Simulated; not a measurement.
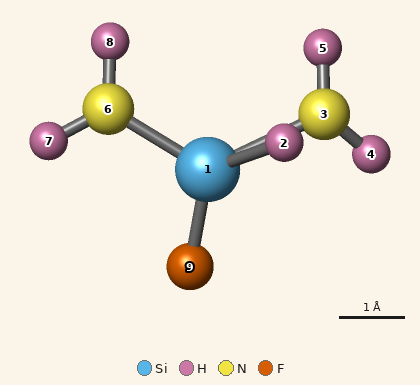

*The input geometry (ball-and-stick view, seen on its broad side; atoms are numbered from 1 in the order of the input).*

Bond lengths as drawn: F–Si 1.59 Å, H–N 1.06 Å, H–Si 1.66 Å and N–Si 1.82 to 2.02 Å.

## Geometry relaxation of SiN2H5F (part 1 of 2)

System: SiN2H5F.
Method: RKS PBE0-D4/def2-SVP.

The input holds or restrains some coordinates. It belongs to a series of runs on one base structure; here: pulled along the bonds that form and break, towards end B. Figures and captions count atoms from 1; the log counts them from 0 in places.

Output
```
The last accepted step is kept in [file] (removed where the run ends without a failure and the disk answers)
Engine: dft, aarch64-unknown-linux-gnu
Functional definition: PBE0
  parameter a = 0.25
  parameter kappa = 0.804
  parameter beta = 0.06672455060314922
  exchange = (1 - a)*pbe_x(kappa = kappa, mu = beta*pi^2/3) + a*exact_x
  correlation = pbe_c(beta = beta)
905 factors; integrals over basis functions are off by at most 2.7e-4 eV
mean field evaluation 1: about -13628.4747 eV, gradient 7.0e1 eV
mean field evaluation 2: about -13613.0153 eV, gradient 1.0e2 eV
mean field evaluation 4: about -13638.0476 eV, gradient 6.8e0 eV
mean field evaluation 8: about -13638.1465 eV, gradient 5.2e-1 eV
mean field evaluation 16: about -13638.1471 eV, gradient 1.0e-4 eV
mean field -13638.14709527 eV, -501.1926614830 hartree, gradient 1.5e-5 eV, S^2 0.000000; 0 other end points of the search recorded, 0 dependent functions left out
the calculation of the forces begins
reference -13638.14712145 eV, -501.1926624450 hartree; 21, 21 occupied and 64, 64 virtual orbitals, 905 factors
relax step   1: F+E_penalty+E_count = -13638.26992088 eV  Δ(F+E_penalty+E_count) = +0.000e0 eV  max|allowed force component| = 4.221e0 eV/Å  E_restraint = 32.43598318 eV  max|allowed force component, restraints' pulls added| = 4.368e1 eV/Å  Δτ_max = 0.0000 Å  (28 SCF iters, accepted)
  distance H 1 - N 2 = 1.4630 Å
  distance Si 0 - H 1 = 1.6600 Å
  distance Si 0 - N 2 = 2.0200 Å
these checks for a lower state are left out or cut short: starts, cluster_reference, orbital_swaps, neighbouring_geometries, increment
905 factors; integrals over basis functions are off by at most 3.4e-4 eV
mean field -13637.28288855 eV, -501.1609024717 hartree, gradient 1.5e-5 eV, S^2 0.000000; 0 other end points of the search recorded, 0 dependent functions left out
[... from here on the field's lines of each further geometry are left out, up to the last ...]
relax step   2: F+E_penalty+E_count = -13637.41048686 eV  Δ(F+E_penalty+E_count) = +8.594e-1 eV  max|allowed force component| = 5.898e0 eV/Å  E_restraint = 16.90267285 eV  max|allowed force component, restraints' pulls added| = 3.058e1 eV/Å  Δτ_max = 0.1995 Å  (37 SCF iters, accepted)
relax step   3: F+E_penalty+E_count = -13637.18865407 eV  Δ(F+E_penalty+E_count) = +2.218e-1 eV  max|allowed force component| = 5.835e0 eV/Å  E_restraint = 6.30901773 eV  max|allowed force component, restraints' pulls added| = 1.758e1 eV/Å  Δτ_max = 0.1948 Å  (36 SCF iters, accepted)
relax step   4: F+E_penalty+E_count = -13638.15042236 eV  Δ(F+E_penalty+E_count) = -9.618e-1 eV  max|allowed force component| = 4.997e0 eV/Å  E_restraint = 0.96483537 eV  max|allowed force component, restraints' pulls added| = 7.146e0 eV/Å  Δτ_max = 0.1950 Å  (33 SCF iters, accepted)
relax step   5: F+E_penalty+E_count = -13639.43648310 eV  Δ(F+E_penalty+E_count) = -1.286e0 eV  max|allowed force component| = 2.334e0 eV/Å  E_restraint = 0.03976207 eV  max|allowed force component, restraints' pulls added| = 2.687e0 eV/Å  Δτ_max = 0.1981 Å  (34 SCF iters, accepted)
relax step   6: F+E_penalty+E_count = -13640.21164850 eV  Δ(F+E_penalty+E_count) = -7.752e-1 eV  max|allowed force component| = 1.939e0 eV/Å  E_restraint = 0.02030098 eV  max|allowed force component, restraints' pulls added| = 1.939e0 eV/Å  Δτ_max = 0.1947 Å  (33 SCF iters, accepted)
relax step   7: F+E_penalty+E_count = -13640.51512957 eV  Δ(F+E_penalty+E_count) = -3.035e-1 eV  max|allowed force component| = 1.318e0 eV/Å  E_restraint = 0.00914505 eV  max|allowed force component, restraints' pulls added| = 1.472e0 eV/Å  Δτ_max = 0.1950 Å  (28 SCF iters, accepted)
relax step   8: F+E_penalty+E_count = -13640.72100761 eV  Δ(F+E_penalty+E_count) = -2.059e-1 eV  max|allowed force component| = 1.132e0 eV/Å  E_restraint = 0.00776839 eV  max|allowed force component, restraints' pulls added| = 1.249e0 eV/Å  Δτ_max = 0.2000 Å  (28 SCF iters, accepted)
relax step   9: F+E_penalty+E_count = -13640.88402415 eV  Δ(F+E_penalty+E_count) = -1.630e-1 eV  max|allowed force component| = 1.061e0 eV/Å  E_restraint = 0.01158041 eV  max|allowed force component, restraints' pulls added| = 1.061e0 eV/Å  Δτ_max = 0.1965 Å  (28 SCF iters, accepted)
relax step  10: F+E_penalty+E_count = -13640.98726373 eV  Δ(F+E_penalty+E_count) = -1.032e-1 eV  max|allowed force component| = 1.056e0 eV/Å  E_restraint = 0.01838188 eV  max|allowed force component, restraints' pulls added| = 1.056e0 eV/Å  Δτ_max = 0.1945 Å  (28 SCF iters, accepted)
relax step  11: F+E_penalty+E_count = -13641.06874652 eV  Δ(F+E_penalty+E_count) = -8.148e-2 eV  max|allowed force component| = 9.543e-1 eV/Å  E_restraint = 0.01138794 eV  max|allowed force component, restraints' pulls added| = 9.543e-1 eV/Å  Δτ_max = 0.1944 Å  (29 SCF iters, accepted)
relax step  12: F+E_penalty+E_count = -13641.13125907 eV  Δ(F+E_penalty+E_count) = -6.251e-2 eV  max|allowed force component| = 8.584e-1 eV/Å  E_restraint = 0.00903293 eV  max|allowed force component, restraints' pulls added| = 8.584e-1 eV/Å  Δτ_max = 0.1907 Å  (29 SCF iters, accepted)
relax step  13: F+E_penalty+E_count = -13641.18916277 eV  Δ(F+E_penalty+E_count) = -5.790e-2 eV  max|allowed force component| = 6.016e-1 eV/Å  E_restraint = 0.00873384 eV  max|allowed force component, restraints' pulls added| = 2.834e-1 eV/Å  Δτ_max = 0.2000 Å  (29 SCF iters, accepted)
relax step  14: F+E_penalty+E_count = -13641.20531073 eV  Δ(F+E_penalty+E_count) = -1.615e-2 eV  max|allowed force component| = 6.575e-1 eV/Å  E_restraint = 0.00774283 eV  max|allowed force component, restraints' pulls added| = 4.772e-1 eV/Å  Δτ_max = 0.1962 Å  (28 SCF iters, accepted)
relax step  15: F+E_penalty+E_count = -13641.21412522 eV  Δ(F+E_penalty+E_count) = -8.814e-3 eV  max|allowed force component| = 6.280e-1 eV/Å  E_restraint = 0.00869687 eV  max|allowed force component, restraints' pulls added| = 4.706e-1 eV/Å  Δτ_max = 0.1451 Å  (27 SCF iters, accepted)
relax step  16: F+E_penalty+E_count = -13641.21181019 eV  Δ(F+E_penalty+E_count) = +2.315e-3 eV  max|allowed force component| = 5.580e-1 eV/Å  E_restraint = 0.00889140 eV  max|allowed force component, restraints' pulls added| = 1.857e-1 eV/Å  Δτ_max = 0.0760 Å  (28 SCF iters, rejected (line search))
the calculation of the forces begins
reference -13641.09686177 eV, -501.3010634023 hartree; 21, 21 occupied and 64, 64 virtual orbitals, 906 factors
relax step  17: F+E_penalty+E_count = -13641.22041946 eV  Δ(F+E_penalty+E_count) = -6.294e-3 eV  max|allowed force component| = 5.797e-1 eV/Å  E_restraint = 0.00847455 eV  max|allowed force component, restraints' pulls added| = 7.480e-2 eV/Å  Δτ_max = 0.0369 Å  (29 SCF iters, accepted)
  distance H 1 - N 2 = 1.0366 Å
  distance Si 0 - H 1 = 2.6633 Å
  distance Si 0 - N 2 = 3.0175 Å
```

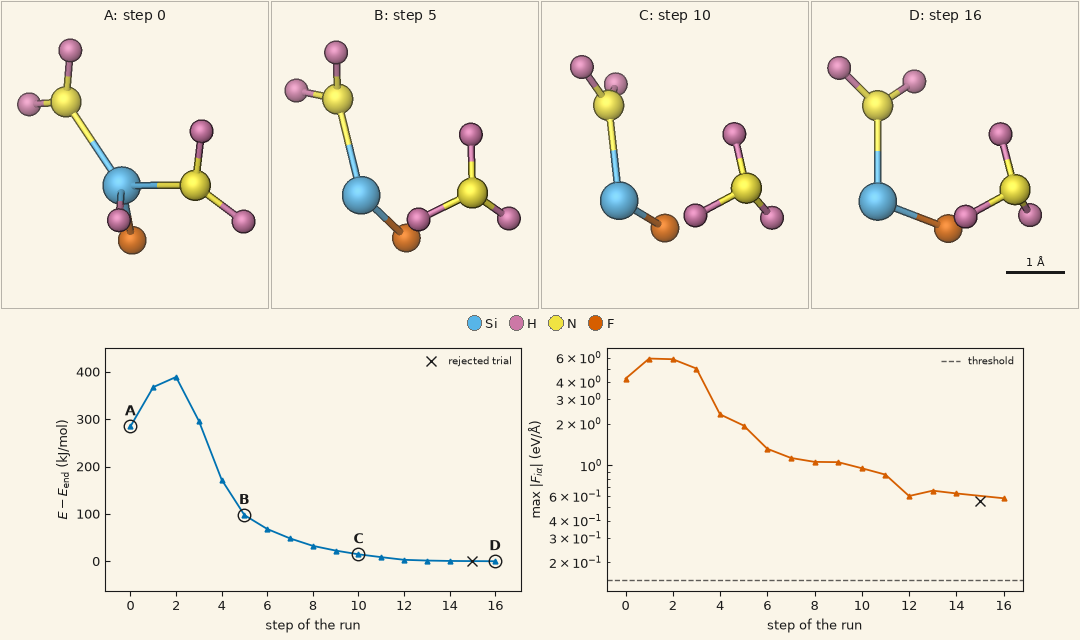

*Frames of the restrained relaxation (ball-and-stick view, seen at a tilt) above the curves, on which the letters mark them (the first geometry is step 0 here and step 1 in the log).*

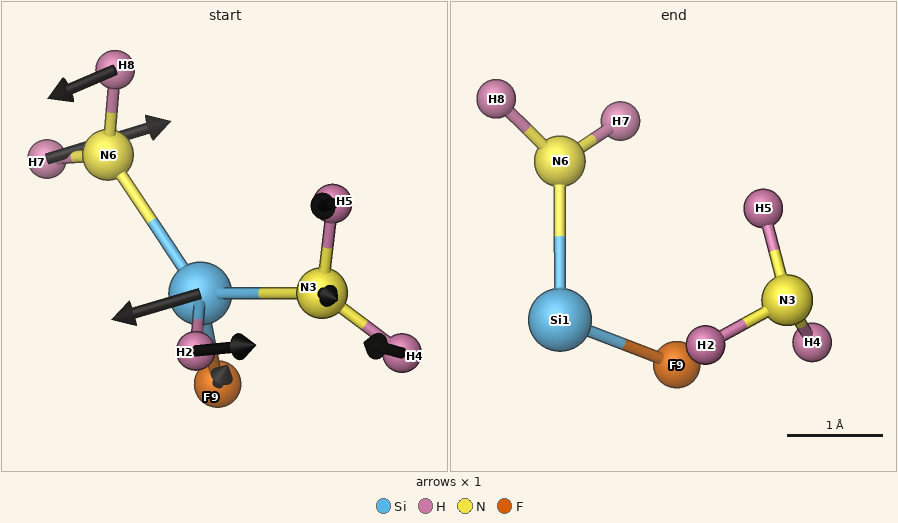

*Before (left) and after (right) the restrained relaxation, at one scale (ball-and-stick view, seen at a tilt). The black arrows give the displacements, at true length.*

H7 moves most after the best rigid fit: 1.38 Å. By element the largest moves are H 1.38 Å, Si 0.98 Å, F 0.31 Å, N 0.29 Å. Among the contacts that change: Si1–H2 1.660 → 2.663 Å, Si1–N3 2.020 → 3.018 Å, H2–N3 1.463 → 1.037 Å, Si1–N6 1.819 → 1.720 Å. New bonds form: H2–N3 (1.46 → 1.04 Å). Bonds break: Si1–H2 (1.66 → 2.66 Å), Si1–N3 (2.02 → 3.02 Å). Among the angles that change: H4–N3–H5 120.0° → 107.2°, N6–Si1–F9 109.5° → 97.5°, H7–N6–H8 120.0° → 113.1°. After 16 geometry steps the energy has fallen by 284.7 kJ/mol. The largest force component goes from 4.2 to 0.58 eV/Å. The line search rejected the trial step at point 15 (counted from 0) and went back. (Atoms are counted from 1 in the order of the input.)

```
906 factors; integrals over basis functions are off by at most 7.0e-4 eV
mean field -13641.09683625 eV, -501.3010624645 hartree, gradient 8.5e-6 eV, S^2 0.000000; 1 other end points of the search recorded, 0 dependent functions left out
the calculation of the forces begins
reference -13641.09686177 eV, -501.3010634023 hartree; 21, 21 occupied and 64, 64 virtual orbitals, 906 factors
Total energy: -13641.22044498 eV, -501.3056050016 hartree
Atom 0 at    -0.791917     0.100621     0.559836 Å, force    -0.030486     0.050458    -0.057083 eV/Å
Atom 1 at     1.694315    -0.013138     1.508043 Å, force     0.463342    -0.035338    -0.579704 eV/Å
Atom 2 at     2.221628    -0.043649     0.616109 Å, force    -0.479397     0.043713     0.528405 eV/Å
Atom 3 at     1.838696    -0.814109     0.067374 Å, force     0.029260     0.056913     0.041661 eV/Å
Atom 4 at     2.009855     0.819163     0.114500 Å, force     0.011079    -0.074803     0.048053 eV/Å
Atom 5 at    -0.850095     1.407655    -0.556071 Å, force     0.019416    -0.059105     0.034542 eV/Å
Atom 6 at    -0.706275     1.312787    -1.558669 Å, force    -0.013732     0.020604     0.008394 eV/Å
Atom 7 at    -1.064399     2.358202    -0.273721 Å, force    -0.005461     0.002870    -0.020427 eV/Å
Atom 8 at    -0.494708    -1.104033    -0.535201 Å, force     0.005978    -0.005312    -0.003840 eV/Å
Dipole moment:    -0.237967     0.520705    -0.192800 e Å
```

Trajectory as extended XYZ (Å, eV, eV/Å), 17 frames, from step=1 to step=17
```
9
Properties=species:S:1:pos:R:3:forces:R:3 step=1 energy=-13638.26992
Si    0.0000    0.0000    0.0000    0.1293   3.0386   4.2206
H     0.8198    0.0000    1.4434   -2.3987  -0.2658   0.1424
N     1.9526    0.0000    0.5176    0.4530   0.2456  -2.5572
H     2.4509   -0.9180    0.3369    0.1654   1.4256  -0.0475
H     2.4539    0.9180    0.3453    0.2876  -1.4378  -0.1281
N    -0.8572    1.4851   -0.6061    1.0447  -0.7458  -0.4381
H    -1.8773    1.4300   -0.8888    1.9083   0.3632   0.2777
H    -0.3367    2.4058   -0.6766   -1.3290  -1.4945  -0.0308
F    -0.7489   -1.2974   -0.5295   -0.2605  -1.1290  -1.4390
9
Properties=species:S:1:pos:R:3:forces:R:3 step=2 energy=-13637.41049
Si   -0.1700    0.0219   -0.1022    1.8017   2.5443   5.8984
H     0.9461   -0.0015    1.5237    0.5971  -0.1002  -2.0621
N     2.0179    0.0024    0.5929   -1.8083   0.1363  -0.6298
H     2.4588   -0.9109    0.3352    0.4073   1.0361   0.3468
H     2.4638    0.9119    0.3428    0.5983  -0.9505   0.3478
N    -0.8693    1.4963   -0.6237   -0.0255   0.1757  -1.2938
H    -1.8701    1.4370   -0.8901    0.8630   0.7023  -0.1155
H    -0.3444    2.3981   -0.6769   -1.0276  -0.9702  -0.0795
F    -0.7758   -1.3316   -0.5595   -1.4059  -2.5740  -2.4124
9
Properties=species:S:1:pos:R:3:forces:R:3 step=3 energy=-13637.18865
Si   -0.3469    0.0451   -0.1804    2.9211   0.8714   5.8346
H     1.1032   -0.0051    1.5466    3.6809   0.0041  -3.5865
N     2.0715    0.0009    0.6885   -2.0217   0.0710   1.8026
H     2.4619   -0.9038    0.3422   -0.2672   1.1385   0.6922
H     2.4682    0.9046    0.3508   -0.1586  -1.1149   0.7409
N    -0.8829    1.5063   -0.6447   -1.0986   2.3252  -2.1027
H    -1.8695    1.4470   -0.8945   -0.2016   1.0434  -0.4497
H    -0.3511    2.3921   -0.6776   -0.8096  -0.5415  -0.1173
F    -0.7972   -1.3636   -0.5887   -2.0447  -3.7971  -2.8142
```

Cost: the PBE0-D4/def2-SVP relaxation behind this (9 atoms in its input) needed 25 s (wall time) on 2 threads of Arm Neoverse V2, with a peak memory of 0.16 GiB. The command was `dft run input.yaml --threads 2 --pin off --max-ram 3072MiB --backend cpu --events-out ev --progress --plain --runs-dir out`. The host was shared with other jobs. The program was a development build.
